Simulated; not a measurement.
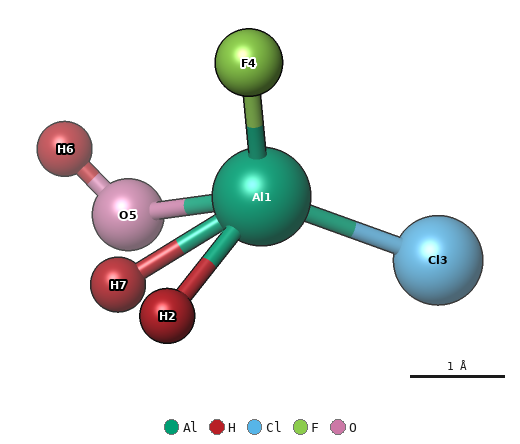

Fig. 1: The structure as given in the input (ball-and-stick view, seen at a tilt; atoms are numbered from 1 in the order of the input). Sticks mark near contacts. Bond lengths as drawn: Al–Cl 2.10 Å, Al–F 1.68 Å, Al–H 1.77 to 1.80 Å, Al–O 1.86 Å and H–O 0.98 Å.

**Molecular dynamics, with input and output: AlH3ClOF (part 1 of 4)**

The run: molecular dynamics of AlH3ClOF. Method and program: RKS revPBE-D4/def2-SVP.

It belongs to a series of runs on one base structure; here: dynamics from the highest image of the converged band. Figures and captions count atoms from 1; the log counts them from 0 in places.

### Input file
```yaml
crystal:
  periodic: [false, false, false]
  atoms:
    - { symbol: Al, position_ang: [0.155131, -0.277356, -0.07614] }
    - { symbol: H, position_ang: [0.161198, -0.023896, 1.675231] }
    - { symbol: Cl, position_ang: [1.823336, 0.557873, -1.048412] }
    - { symbol: F, position_ang: [-1.389832, -0.071744, -0.709154] }
    - { symbol: O, position_ang: [0.359395, -1.979314, 0.649768] }
    - { symbol: H, position_ang: [-0.392222, -2.603519, 0.606398] }
    - { symbol: H, position_ang: [0.213893, -1.080545, 1.537912] }
basis:
  gaussian: { orbitals: def2-SVP }
hamiltonian:
  xc: revpbe
  dispersion: d4
md:
  timestep: 0.5
  n_steps: 200
  ensemble: nve
  temperature: 100.0
  initial_velocities: maxwell_boltzmann
  seed: 10517
```

Run on 1 thread of Intel Xeon (Granite Rapids), 32 GiB of memory available, shared host.

Launched with:
```bash
dft run input.yaml --threads 1 --pin off --max-ram 2048MiB --backend cpu --events-out ev --progress --plain --runs-dir out
```

### Log
```
Engine: dft, x86_64-unknown-linux-gnu
Functional definition: revPBE
  parameter kappa = 1.245
  parameter beta = 0.06672455060314922
  exchange = pbe_x(kappa = kappa, mu = beta*pi^2/3)
  correlation = pbe_c(beta = beta)
853 factors; their error is unknown
mean field evaluation 1: about -23914.7345 eV, gradient 6.1e1 eV
mean field evaluation 2: about -23886.1600 eV, gradient 1.4e2 eV
mean field evaluation 4: about -23920.9632 eV, gradient 5.7e0 eV
mean field evaluation 8: about -23921.0384 eV, gradient 1.6e-1 eV
mean field evaluation 16: about -23920.9924 eV, gradient 4.7e-5 eV
mean field -23920.99243779 eV, -879.0802578579 hartree, gradient 4.7e-5 eV, S^2 0.000000; 0 other end points of the search recorded, 0 dependent functions left out
the calculation of the forces begins
reference -23920.99248418 eV, -879.0802595624 hartree; 25, 25 occupied and 54, 54 virtual orbitals, 853 factors
md step     0: t =     0.00 fs  T =   100.0 K  F+E_penalty+E_count = -23921.33241893 eV  E_kin = 0.064630 eV  conserved = -23921.26778893 eV  (25 SCF iters)
these checks for a lower state are left out or cut short: starts, cluster_reference, orbital_swaps, neighbouring_geometries, increment
853 factors; their error is unknown
mean field -23920.99041033 eV, -879.0801833499 hartree, gradient 5.4e-6 eV, S^2 0.000000; 0 other end points of the search recorded, 0 dependent functions left out
the calculation of the forces begins
reference -23920.99045672 eV, -879.0801850547 hartree; 25, 25 occupied and 54, 54 virtual orbitals, 853 factors
md step     1: t =     0.50 fs  T =    96.9 K  F+E_penalty+E_count = -23921.33036485 eV  E_kin = 0.062619 eV  conserved = -23921.26774553 eV  (30 SCF iters)
[... from here on the SCF iterations and repeated set-up lines of each step are left out, up to the last step ...]
md step     2: t =     1.00 fs  T =    88.2 K  F+E_penalty+E_count = -23921.32458815 eV  E_kin = 0.056983 eV  conserved = -23921.26760475 eV  (29 SCF iters)
md step     3: t =     1.50 fs  T =    77.2 K  F+E_penalty+E_count = -23921.31729811 eV  E_kin = 0.049869 eV  conserved = -23921.26742943 eV  (30 SCF iters)
md step     4: t =     2.00 fs  T =    67.9 K  F+E_penalty+E_count = -23921.31119931 eV  E_kin = 0.043888 eV  conserved = -23921.26731119 eV  (29 SCF iters)
md step     5: t =     2.50 fs  T =    63.1 K  F+E_penalty+E_count = -23921.30811026 eV  E_kin = 0.040800 eV  conserved = -23921.26731049 eV  (29 SCF iters)
md step     6: t =     3.00 fs  T =    62.9 K  F+E_penalty+E_count = -23921.30805720 eV  E_kin = 0.040644 eV  conserved = -23921.26741324 eV  (30 SCF iters)
md step     7: t =     3.50 fs  T =    64.9 K  F+E_penalty+E_count = -23921.30948178 eV  E_kin = 0.041939 eV  conserved = -23921.26754291 eV  (30 SCF iters)
md step     8: t =     4.00 fs  T =    66.2 K  F+E_penalty+E_count = -23921.31038585 eV  E_kin = 0.042769 eV  conserved = -23921.26761733 eV  (30 SCF iters)
md step     9: t =     4.50 fs  T =    65.0 K  F+E_penalty+E_count = -23921.30958546 eV  E_kin = 0.041987 eV  conserved = -23921.26759830 eV  (30 SCF iters)
md step    10: t =     5.00 fs  T =    61.6 K  F+E_penalty+E_count = -23921.30732486 eV  E_kin = 0.039823 eV  conserved = -23921.26750158 eV  (30 SCF iters)
md step    11: t =     5.50 fs  T =    58.3 K  F+E_penalty+E_count = -23921.30506869 eV  E_kin = 0.037693 eV  conserved = -23921.26737544 eV  (30 SCF iters)
md step    12: t =     6.00 fs  T =    58.0 K  F+E_penalty+E_count = -23921.30476981 eV  E_kin = 0.037497 eV  conserved = -23921.26727298 eV  (30 SCF iters)
md step    13: t =     6.50 fs  T =    63.1 K  F+E_penalty+E_count = -23921.30803445 eV  E_kin = 0.040800 eV  conserved = -23921.26723420 eV  (30 SCF iters)
md step    14: t =     7.00 fs  T =    74.6 K  F+E_penalty+E_count = -23921.31548467 eV  E_kin = 0.048207 eV  conserved = -23921.26727727 eV  (30 SCF iters)
md step    15: t =     7.50 fs  T =    91.4 K  F+E_penalty+E_count = -23921.32646712 eV  E_kin = 0.059071 eV  conserved = -23921.26739639 eV  (29 SCF iters)
md step    16: t =     8.00 fs  T =   110.8 K  F+E_penalty+E_count = -23921.33915802 eV  E_kin = 0.071597 eV  conserved = -23921.26756052 eV  (26 SCF iters)
md step    17: t =     8.50 fs  T =   129.0 K  F+E_penalty+E_count = -23921.35107230 eV  E_kin = 0.083355 eV  conserved = -23921.26771717 eV  (28 SCF iters)
md step    18: t =     9.00 fs  T =   142.5 K  F+E_penalty+E_count = -23921.35990320 eV  E_kin = 0.092093 eV  conserved = -23921.26781019 eV  (28 SCF iters, 3 dispersion substeps)
md step    19: t =     9.50 fs  T =   149.6 K  F+E_penalty+E_count = -23921.36446050 eV  E_kin = 0.096665 eV  conserved = -23921.26779543 eV  (28 SCF iters, 3 dispersion substeps)
md step    20: t =    10.00 fs  T =   151.0 K  F+E_penalty+E_count = -23921.36527192 eV  E_kin = 0.097595 eV  conserved = -23921.26767690 eV  (28 SCF iters, 3 dispersion substeps)
md step    21: t =    10.50 fs  T =   150.0 K  F+E_penalty+E_count = -23921.36444405 eV  E_kin = 0.096930 eV  conserved = -23921.26751392 eV  (27 SCF iters, 3 dispersion substeps)
md step    22: t =    11.00 fs  T =   150.6 K  F+E_penalty+E_count = -23921.36472889 eV  E_kin = 0.097340 eV  conserved = -23921.26738895 eV  (28 SCF iters, 3 dispersion substeps)
md step    23: t =    11.50 fs  T =   156.2 K  F+E_penalty+E_count = -23921.36828869 eV  E_kin = 0.100939 eV  conserved = -23921.26734974 eV  (28 SCF iters, 3 dispersion substeps)
md step    24: t =    12.00 fs  T =   168.0 K  F+E_penalty+E_count = -23921.37596439 eV  E_kin = 0.108586 eV  conserved = -23921.26737875 eV  (28 SCF iters, 3 dispersion substeps)
md step    25: t =    12.50 fs  T =   185.8 K  F+E_penalty+E_count = -23921.38748577 eV  E_kin = 0.120062 eV  conserved = -23921.26742375 eV  (28 SCF iters, 3 dispersion substeps)
md step    26: t =    13.00 fs  T =   208.5 K  F+E_penalty+E_count = -23921.40221745 eV  E_kin = 0.134765 eV  conserved = -23921.26745253 eV  (28 SCF iters, 3 dispersion substeps)
md step    27: t =    13.50 fs  T =   235.5 K  F+E_penalty+E_count = -23921.41966070 eV  E_kin = 0.152188 eV  conserved = -23921.26747306 eV  (28 SCF iters, 3 dispersion substeps)
md step    28: t =    14.00 fs  T =   266.0 K  F+E_penalty+E_count = -23921.43940455 eV  E_kin = 0.171899 eV  conserved = -23921.26750521 eV  (28 SCF iters, 3 dispersion substeps)
md step    29: t =    14.50 fs  T =   299.1 K  F+E_penalty+E_count = -23921.46087643 eV  E_kin = 0.193325 eV  conserved = -23921.26755166 eV  (28 SCF iters, 3 dispersion substeps)
md step    30: t =    15.00 fs  T =   333.8 K  F+E_penalty+E_count = -23921.48330485 eV  E_kin = 0.215707 eV  conserved = -23921.26759758 eV  (28 SCF iters, 3 dispersion substeps)
md step    31: t =    15.50 fs  T =   368.7 K  F+E_penalty+E_count = -23921.50592080 eV  E_kin = 0.238291 eV  conserved = -23921.26763008 eV  (28 SCF iters, 3 dispersion substeps)
md step    32: t =    16.00 fs  T =   403.1 K  F+E_penalty+E_count = -23921.52815266 eV  E_kin = 0.260504 eV  conserved = -23921.26764897 eV  (28 SCF iters, 3 dispersion substeps)
md step    33: t =    16.50 fs  T =   436.3 K  F+E_penalty+E_count = -23921.54965998 eV  E_kin = 0.282001 eV  conserved = -23921.26765938 eV  (28 SCF iters, 3 dispersion substeps)
md step    34: t =    17.00 fs  T =   468.2 K  F+E_penalty+E_count = -23921.57027392 eV  E_kin = 0.302613 eV  conserved = -23921.26766119 eV  (28 SCF iters, 3 dispersion substeps)
md step    35: t =    17.50 fs  T =   498.8 K  F+E_penalty+E_count = -23921.58998869 eV  E_kin = 0.322349 eV  conserved = -23921.26764012 eV  (26 SCF iters, 3 dispersion substeps)
md step    36: t =    18.00 fs  T =   528.4 K  F+E_penalty+E_count = -23921.60911259 eV  E_kin = 0.341536 eV  conserved = -23921.26757684 eV  (29 SCF iters, 3 dispersion substeps)
md step    37: t =    18.50 fs  T =   558.7 K  F+E_penalty+E_count = -23921.62853931 eV  E_kin = 0.361067 eV  conserved = -23921.26747265 eV  (29 SCF iters, 3 dispersion substeps)
md step    38: t =    19.00 fs  T =   591.7 K  F+E_penalty+E_count = -23921.64981779 eV  E_kin = 0.382436 eV  conserved = -23921.26738166 eV  (28 SCF iters, 3 dispersion substeps)
md step    39: t =    19.50 fs  T =   629.8 K  F+E_penalty+E_count = -23921.67443835 eV  E_kin = 0.407031 eV  conserved = -23921.26740685 eV  (28 SCF iters, 3 dispersion substeps)
md step    40: t =    20.00 fs  T =   672.5 K  F+E_penalty+E_count = -23921.70224272 eV  E_kin = 0.434617 eV  conserved = -23921.26762602 eV  (28 SCF iters, 3 dispersion substeps)
md step    41: t =    20.50 fs  T =   715.1 K  F+E_penalty+E_count = -23921.73016740 eV  E_kin = 0.462181 eV  conserved = -23921.26798646 eV  (28 SCF iters, 3 dispersion substeps)
md step    42: t =    21.00 fs  T =   750.1 K  F+E_penalty+E_count = -23921.75309357 eV  E_kin = 0.484811 eV  conserved = -23921.26828286 eV  (28 SCF iters, 3 dispersion substeps)
md step    43: t =    21.50 fs  T =   771.7 K  F+E_penalty+E_count = -23921.76703509 eV  E_kin = 0.498758 eV  conserved = -23921.26827742 eV  (28 SCF iters, 3 dispersion substeps)
md step    44: t =    22.00 fs  T =   780.9 K  F+E_penalty+E_count = -23921.77261808 eV  E_kin = 0.504708 eV  conserved = -23921.26791039 eV  (28 SCF iters, 3 dispersion substeps)
md step    45: t =    22.50 fs  T =   786.5 K  F+E_penalty+E_count = -23921.77573224 eV  E_kin = 0.508301 eV  conserved = -23921.26743109 eV  (28 SCF iters, 3 dispersion substeps)
md step    46: t =    23.00 fs  T =   799.1 K  F+E_penalty+E_count = -23921.78370823 eV  E_kin = 0.516478 eV  conserved = -23921.26722986 eV  (28 SCF iters, 3 dispersion substeps)
md step    47: t =    23.50 fs  T =   823.4 K  F+E_penalty+E_count = -23921.79962089 eV  E_kin = 0.532162 eV  conserved = -23921.26745850 eV  (29 SCF iters, 3 dispersion substeps)
md step    48: t =    24.00 fs  T =   854.4 K  F+E_penalty+E_count = -23921.82008029 eV  E_kin = 0.552190 eV  conserved = -23921.26789065 eV  (29 SCF iters, 3 dispersion substeps)
md step    49: t =    24.50 fs  T =   882.4 K  F+E_penalty+E_count = -23921.83847394 eV  E_kin = 0.570280 eV  conserved = -23921.26819396 eV  (30 SCF iters, 3 dispersion substeps)
md step    50: t =    25.00 fs  T =   900.0 K  F+E_penalty+E_count = -23921.84991993 eV  E_kin = 0.581689 eV  conserved = -23921.26823083 eV  (29 SCF iters, 3 dispersion substeps)
md step    51: t =    25.50 fs  T =   905.9 K  F+E_penalty+E_count = -23921.85358316 eV  E_kin = 0.585509 eV  conserved = -23921.26807430 eV  (29 SCF iters, 3 dispersion substeps)
md step    52: t =    26.00 fs  T =   903.4 K  F+E_penalty+E_count = -23921.85171103 eV  E_kin = 0.583849 eV  conserved = -23921.26786241 eV  (29 SCF iters, 3 dispersion substeps)
md step    53: t =    26.50 fs  T =   896.9 K  F+E_penalty+E_count = -23921.84734928 eV  E_kin = 0.579673 eV  conserved = -23921.26767633 eV  (30 SCF iters, 3 dispersion substeps)
md step    54: t =    27.00 fs  T =   890.4 K  F+E_penalty+E_count = -23921.84295819 eV  E_kin = 0.575436 eV  conserved = -23921.26752212 eV  (26 SCF iters, 3 dispersion substeps)
md step    55: t =    27.50 fs  T =   886.8 K  F+E_penalty+E_count = -23921.84057574 eV  E_kin = 0.573166 eV  conserved = -23921.26741005 eV  (29 SCF iters, 3 dispersion substeps)
md step    56: t =    28.00 fs  T =   889.0 K  F+E_penalty+E_count = -23921.84197742 eV  E_kin = 0.574558 eV  conserved = -23921.26741970 eV  (29 SCF iters, 3 dispersion substeps)
md step    57: t =    28.50 fs  T =   897.0 K  F+E_penalty+E_count = -23921.84734967 eV  E_kin = 0.579708 eV  conserved = -23921.26764173 eV  (28 SCF iters, 3 dispersion substeps)
md step    58: t =    29.00 fs  T =   905.9 K  F+E_penalty+E_count = -23921.85354060 eV  E_kin = 0.585515 eV  conserved = -23921.26802558 eV  (27 SCF iters, 3 dispersion substeps)
md step    59: t =    29.50 fs  T =   907.5 K  F+E_penalty+E_count = -23921.85482819 eV  E_kin = 0.586505 eV  conserved = -23921.26832282 eV  (27 SCF iters, 3 dispersion substeps)
md step    60: t =    30.00 fs  T =   895.4 K  F+E_penalty+E_count = -23921.84694779 eV  E_kin = 0.578703 eV  conserved = -23921.26824459 eV  (27 SCF iters, 3 dispersion substeps)
md step    61: t =    30.50 fs  T =   872.1 K  F+E_penalty+E_count = -23921.83140322 eV  E_kin = 0.563649 eV  conserved = -23921.26775377 eV  (27 SCF iters, 3 dispersion substeps)
md step    62: t =    31.00 fs  T =   848.7 K  F+E_penalty+E_count = -23921.81572547 eV  E_kin = 0.548509 eV  conserved = -23921.26721628 eV  (28 SCF iters, 3 dispersion substeps)
md step    63: t =    31.50 fs  T =   836.8 K  F+E_penalty+E_count = -23921.80793878 eV  E_kin = 0.540836 eV  conserved = -23921.26710313 eV  (27 SCF iters, 3 dispersion substeps)
md step    64: t =    32.00 fs  T =   839.1 K  F+E_penalty+E_count = -23921.80977420 eV  E_kin = 0.542302 eV  conserved = -23921.26747223 eV  (28 SCF iters, 3 dispersion substeps)
md step    65: t =    32.50 fs  T =   847.7 K  F+E_penalty+E_count = -23921.81580626 eV  E_kin = 0.547874 eV  conserved = -23921.26793243 eV  (28 SCF iters, 3 dispersion substeps)
md step    66: t =    33.00 fs  T =   852.4 K  F+E_penalty+E_count = -23921.81904362 eV  E_kin = 0.550928 eV  conserved = -23921.26811527 eV  (29 SCF iters, 3 dispersion substeps)
md step    67: t =    33.50 fs  T =   848.7 K  F+E_penalty+E_count = -23921.81649538 eV  E_kin = 0.548517 eV  conserved = -23921.26797867 eV  (28 SCF iters, 3 dispersion substeps)
md step    68: t =    34.00 fs  T =   839.2 K  F+E_penalty+E_count = -23921.81008570 eV  E_kin = 0.542377 eV  conserved = -23921.26770843 eV  (28 SCF iters, 3 dispersion substeps)
md step    69: t =    34.50 fs  T =   829.9 K  F+E_penalty+E_count = -23921.80387727 eV  E_kin = 0.536387 eV  conserved = -23921.26749046 eV  (28 SCF iters, 3 dispersion substeps)
md step    70: t =    35.00 fs  T =   825.6 K  F+E_penalty+E_count = -23921.80100067 eV  E_kin = 0.533616 eV  conserved = -23921.26738494 eV  (28 SCF iters, 3 dispersion substeps)
md step    71: t =    35.50 fs  T =   828.5 K  F+E_penalty+E_count = -23921.80280123 eV  E_kin = 0.535439 eV  conserved = -23921.26736188 eV  (28 SCF iters, 3 dispersion substeps)
md step    72: t =    36.00 fs  T =   839.0 K  F+E_penalty+E_count = -23921.80967821 eV  E_kin = 0.542265 eV  conserved = -23921.26741365 eV  (28 SCF iters, 3 dispersion substeps)
md step    73: t =    36.50 fs  T =   856.6 K  F+E_penalty+E_count = -23921.82120896 eV  E_kin = 0.553624 eV  conserved = -23921.26758503 eV  (26 SCF iters, 3 dispersion substeps)
md step    74: t =    37.00 fs  T =   877.5 K  F+E_penalty+E_count = -23921.83503226 eV  E_kin = 0.567153 eV  conserved = -23921.26787899 eV  (27 SCF iters, 3 dispersion substeps)
md step    75: t =    37.50 fs  T =   895.1 K  F+E_penalty+E_count = -23921.84666255 eV  E_kin = 0.578506 eV  conserved = -23921.26815613 eV  (27 SCF iters, 3 dispersion substeps)
md step    76: t =    38.00 fs  T =   903.2 K  F+E_penalty+E_count = -23921.85192857 eV  E_kin = 0.583751 eV  conserved = -23921.26817777 eV  (28 SCF iters, 3 dispersion substeps)
md step    77: t =    38.50 fs  T =   901.8 K  F+E_penalty+E_count = -23921.85069105 eV  E_kin = 0.582863 eV  conserved = -23921.26782799 eV  (29 SCF iters, 3 dispersion substeps)
md step    78: t =    39.00 fs  T =   898.9 K  F+E_penalty+E_count = -23921.84828512 eV  E_kin = 0.580934 eV  conserved = -23921.26735160 eV  (27 SCF iters, 3 dispersion substeps)
md step    79: t =    39.50 fs  T =   904.3 K  F+E_penalty+E_count = -23921.85167400 eV  E_kin = 0.584454 eV  conserved = -23921.26721967 eV  (27 SCF iters, 3 dispersion substeps)
md step    80: t =    40.00 fs  T =   920.8 K  F+E_penalty+E_count = -23921.86268185 eV  E_kin = 0.595086 eV  conserved = -23921.26759562 eV  (27 SCF iters, 3 dispersion substeps)
md step    81: t =    40.50 fs  T =   940.1 K  F+E_penalty+E_count = -23921.87572143 eV  E_kin = 0.607601 eV  conserved = -23921.26812015 eV  (26 SCF iters, 3 dispersion substeps)
md step    82: t =    41.00 fs  T =   950.9 K  F+E_penalty+E_count = -23921.88290574 eV  E_kin = 0.614559 eV  conserved = -23921.26834696 eV  (28 SCF iters, 3 dispersion substeps)
md step    83: t =    41.50 fs  T =   947.6 K  F+E_penalty+E_count = -23921.88063368 eV  E_kin = 0.612465 eV  conserved = -23921.26816911 eV  (27 SCF iters, 3 dispersion substeps)
md step    84: t =    42.00 fs  T =   934.0 K  F+E_penalty+E_count = -23921.87144780 eV  E_kin = 0.603661 eV  conserved = -23921.26778701 eV  (26 SCF iters, 3 dispersion substeps)
md step    85: t =    42.50 fs  T =   918.6 K  F+E_penalty+E_count = -23921.86114292 eV  E_kin = 0.593688 eV  conserved = -23921.26745542 eV  (28 SCF iters, 3 dispersion substeps)
md step    86: t =    43.00 fs  T =   908.8 K  F+E_penalty+E_count = -23921.85469579 eV  E_kin = 0.587384 eV  conserved = -23921.26731199 eV  (27 SCF iters, 3 dispersion substeps)
md step    87: t =    43.50 fs  T =   907.8 K  F+E_penalty+E_count = -23921.85409281 eV  E_kin = 0.586730 eV  conserved = -23921.26736294 eV  (27 SCF iters, 3 dispersion substeps)
md step    88: t =    44.00 fs  T =   914.3 K  F+E_penalty+E_count = -23921.85850642 eV  E_kin = 0.590941 eV  conserved = -23921.26756507 eV  (27 SCF iters, 3 dispersion substeps)
md step    89: t =    44.50 fs  T =   924.0 K  F+E_penalty+E_count = -23921.86504055 eV  E_kin = 0.597173 eV  conserved = -23921.26786741 eV  (27 SCF iters, 3 dispersion substeps)
md step    90: t =    45.00 fs  T =   930.0 K  F+E_penalty+E_count = -23921.86922887 eV  E_kin = 0.601057 eV  conserved = -23921.26817169 eV  (28 SCF iters, 3 dispersion substeps)
md step    91: t =    45.50 fs  T =   925.5 K  F+E_penalty+E_count = -23921.86644849 eV  E_kin = 0.598143 eV  conserved = -23921.26830500 eV  (27 SCF iters, 3 dispersion substeps)
md step    92: t =    46.00 fs  T =   907.8 K  F+E_penalty+E_count = -23921.85479007 eV  E_kin = 0.586693 eV  conserved = -23921.26809692 eV  (27 SCF iters, 3 dispersion substeps)
md step    93: t =    46.50 fs  T =   882.1 K  F+E_penalty+E_count = -23921.83766943 eV  E_kin = 0.570105 eV  conserved = -23921.26756492 eV  (27 SCF iters, 3 dispersion substeps)
md step    94: t =    47.00 fs  T =   860.6 K  F+E_penalty+E_count = -23921.82325250 eV  E_kin = 0.556190 eV  conserved = -23921.26706210 eV  (28 SCF iters, 3 dispersion substeps)
md step    95: t =    47.50 fs  T =   854.0 K  F+E_penalty+E_count = -23921.81899733 eV  E_kin = 0.551938 eV  conserved = -23921.26705940 eV  (28 SCF iters, 3 dispersion substeps)
md step    96: t =    48.00 fs  T =   862.2 K  F+E_penalty+E_count = -23921.82487679 eV  E_kin = 0.557264 eV  conserved = -23921.26761265 eV  (28 SCF iters, 3 dispersion substeps)
md step    97: t =    48.50 fs  T =   873.3 K  F+E_penalty+E_count = -23921.83266965 eV  E_kin = 0.564425 eV  conserved = -23921.26824465 eV  (28 SCF iters, 3 dispersion substeps)
md step    98: t =    49.00 fs  T =   873.2 K  F+E_penalty+E_count = -23921.83283349 eV  E_kin = 0.564367 eV  conserved = -23921.26846648 eV  (28 SCF iters, 3 dispersion substeps)
md step    99: t =    49.50 fs  T =   856.6 K  F+E_penalty+E_count = -23921.82180161 eV  E_kin = 0.553604 eV  conserved = -23921.26819723 eV  (26 SCF iters, 3 dispersion substeps)
md step   100: t =    50.00 fs  T =   829.1 K  F+E_penalty+E_count = -23921.80350639 eV  E_kin = 0.535822 eV  conserved = -23921.26768450 eV  (27 SCF iters, 3 dispersion substeps)
```

Run time: the revPBE-D4/def2-SVP dynamics run behind this (7 atoms in its input) took 3.6 min of wall time on one thread of Intel Xeon 6975P-C (Granite Rapids). The machine was shared, so the time is rough. The program was a development build.
